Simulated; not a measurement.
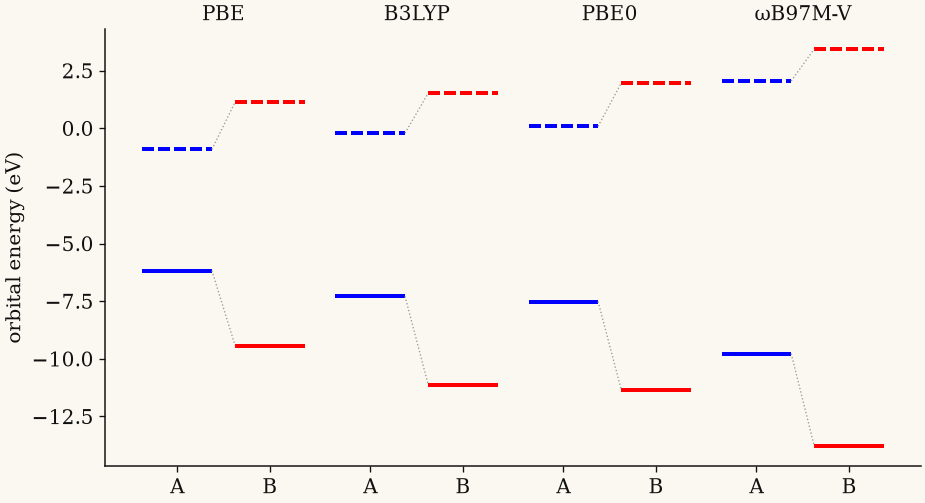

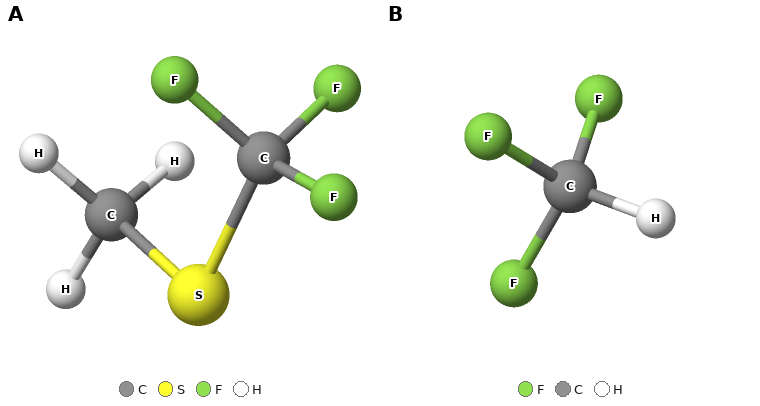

One change: A, C₂H₃F₃S (SMILES CSC(F)(F)F), becomes B, CHF₃ (SMILES FC(F)F). CH₃S (bound through S) on C is replaced by H. HOMO (solid) and LUMO (dashed) computed in def2-TZVPP at PBE0-D4/def2-TZVP geometries, both minima by their frequencies, gas phase. Empty levels above zero depend strongly on the basis.

Question: What does the change do to HOMO and LUMO?

Answer: PBE: the HOMO falls by 3.25 eV, the LUMO rises by 2.05 eV, and the separation goes from 5.26 to 10.56 eV. B3LYP: the HOMO falls by 3.83 eV, the LUMO rises by 1.73 eV, and the separation goes from 7.08 to 12.64 eV. PBE0: the HOMO falls by 3.83 eV, the LUMO rises by 1.88 eV, and the separation goes from 7.60 to 13.31 eV. ωB97M-V: the HOMO falls by 4.03 eV, the LUMO rises by 1.40 eV, and the separation goes from 11.83 to 17.25 eV.

Question: Do the functionals agree on the effect?

Answer: They agree on the direction for both levels; the HOMO shift lies between −4.03 and −3.25 eV and the LUMO shift between 1.40 and 2.05 eV, while the separations themselves differ by up to 6.7 eV between functionals.
